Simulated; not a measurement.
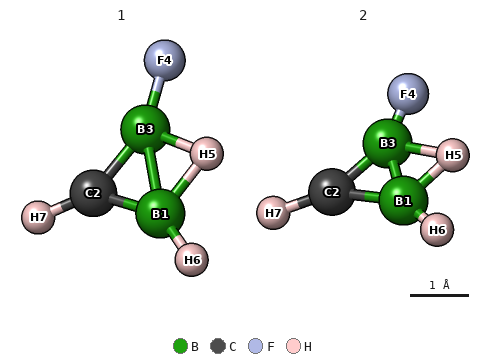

Two geometries of CH3B2F, drawn at one scale. One is the start of a relaxation, the other its converged end. Style: ball-and-stick. Shown at a tilt.

Method: RKS PBE-D4/def2-SVP. Set-up: force threshold 0.03 eV/Å; at most 250 steps.

Which one is relaxed?

Structure 1 is the relaxed one. The energy falls by 13.527 eV in 8 geometry steps. Largest force component: 41 eV/Å at the start, 0.014 eV/Å at the end. The atom that moves furthest after the best rigid fit is F4 (0.67 Å). Largest moves by element: F 0.67 Å, H 0.58 Å, B 0.28 Å, C 0.08 Å. Some distances before and after: B1–B3 1.233 → 1.746 Å, B3–F4 0.975 → 1.333 Å, B1–H6 0.968 → 1.208 Å, B1–H5 1.170 → 1.328 Å. Among the angles between lasting bonds that change: H5–B1–H6 83.6° → 107.6°, C2–B3–H5 124.0° → 102.0°, B1–H5–B3 57.9° → 79.6°.

Time and hardware: the run behind this (7 atoms in its input) took 6.5 s (wall time) on 2 threads of Intel Xeon 6975P-C. The host was shared, so the time is rough. The program was a development build.
